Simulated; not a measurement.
# Dy2BiP3: one candidate of a structure search

The task: take a trial cell of Dy2BiP3 to zero force and stress.

Computed with an electronic-structure code (DFT PBE, scalar-relativistic, plane waves, PAW; 4f electrons in the core of a trivalent norm-conserving potential, unless a step's input says otherwise).

### 1 The starting structure

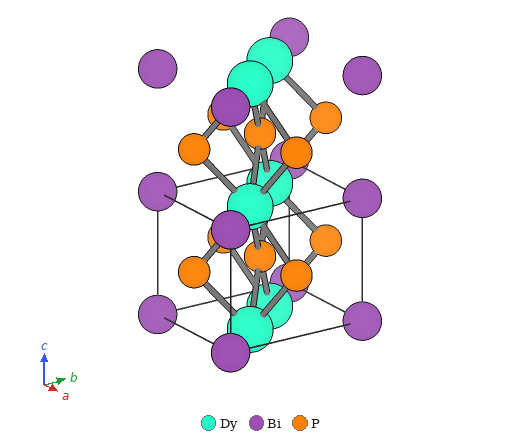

The starting structure, seen slightly off an axis (dysprosium teal, bismuth purple, phosphorus orange). 1×1×2 cells are drawn. Atoms on the faces are drawn again on the opposite ones.

Structure file:

```xyz
6
Lattice="6.3637 0.0000 0.0000 -3.1819 5.5111 0.0000 0.0000 0.0000 3.8412" Properties=species:S:1:pos:R:3 pbc="T T T"
Dy    0.0000    3.6741    0.0000
Dy    3.1819    1.8370    0.0000
Bi    0.0000    0.0000    0.0000
P     3.1819    0.0000    1.9206
P     1.5909    2.7556    1.9206
P    -1.5909    2.7556    1.9206
```

The cell is invented: species swapped into a database cell of YCo3B2 (P6/mmm, No. 191), with Bi on the Y sites, P on the Co sites and Dy on the B sites. Its size is a rough estimate.

### 2 A first look at the guess

Input file input.yaml:

```yaml
crystal:
  lattice:
    - [6.36372278, 0.0, 0.0]
    - [-3.18186139, 5.51114559, 0.0]
    - [0.0, 0.0, 3.84124445]
  atoms:
    - { symbol: Dy, position: [0.33333333, 0.66666667, 0.0] }
    - { symbol: Dy, position: [0.66666667, 0.33333333, 0.0] }
    - { symbol: Bi, position: [0.0, 0.0, 0.0] }
    - { symbol: P, position: [0.5, 0.0, 0.5] }
    - { symbol: P, position: [0.5, 0.5, 0.5] }
    - { symbol: P, position: [0.0, 0.5, 0.5] }
basis:
  ecutwfc: 630
kpoints:
  mp_grid: { grid: [3, 3, 4] }
hamiltonian:
  xc: pbe
  pseudopotentials:
    kind: paw
    paw: { Dy: "pseudopotentials/pbe/nc/lanthanide_3plus/Dy.nc.paw" }
scf:
  occupations: { method: gaussian, width: 0.1 }
  lower_state_search: "off"
output:
  forces: true
  stress: true
  eigenvalues: true
```

The run is started by

```console
$ dft run input.yaml --threads 1 --pin off --max-ram 2560MiB --backend cpu --events-out ev --progress --plain --runs-dir out
```

Log (excerpt; [...] marks lines left out):

```text
Warning: RAYON_NUM_THREADS=1 ignored (pool sized by the plan → 1); use --threads N
Dy: read from a norm-conserving record beside PAW files; such a site has no one-centre terms, and under a hybrid no exact exchange with its core (scaled_semilocal), whatever hamiltonian.pseudopotentials.frozen_core_exchange says
[...]
Pseudopotentials: kind: paw
Pseudopotential: Dy, nc, valence charge 11, recommended cutoff 625.861884 eV (normal), <dir>
Pseudopotential: Bi, paw, valence charge 15, recommended cutoff 420 eV (normal), Bi.paw
Pseudopotential: P, paw, valence charge 5, recommended cutoff 420 eV (normal), P.paw
Functional definition: PBE
[...]
Crystal: 6 atoms, lattice volume = 134.718 Å³
[...]
SCF converged after 9 iterations
Free energy (F): -17029.222174 eV
[...]
E sigma→0 (E₀):  -17029.214523 eV
Entropy (-TS):   -0.015304 eV (-2.551 meV/atom)
Fermi energy:    10.356240 eV
[...]
--- Forces (eV/Å), atoms counted from 1 ---
  atom   1  Dy    -0.00000000    -0.00000000     0.00000000
  atom   2  Dy     0.00000000     0.00000000    -0.00000000
  atom   3  Bi     0.00000000    -0.00000000    -0.00000000
  atom   4  P     -0.00000000     0.00000000     0.00000000
  atom   5  P     -0.00000000     0.00000000     0.00000000
  atom   6  P     -0.00000000     0.00000000    -0.00000000
[...]
--- Stress (GPa, compression-positive) ---
        2.850808       0.000000       0.000000
        0.000000       2.850808      -0.000000
        0.000000      -0.000000      13.535503
  P = ⅓ Tr σ = 6.4124 GPa (64.124 kbar)
--- Band table (eV; the first three rows and the last of 9) ---
[...]
```

Wall time 14 s (1 thread of Intel Xeon at 2.50GHz (Skylake/Cascade Lake), shared host); peak memory 0.44 GiB.

The probe gives pressure 6.4 GPa, largest force 0.00 eV/Å, gap on this mesh none (metal). A guess like this is first relaxed loosely on the coarse mesh.

(Part 1 of 4 ends here.)
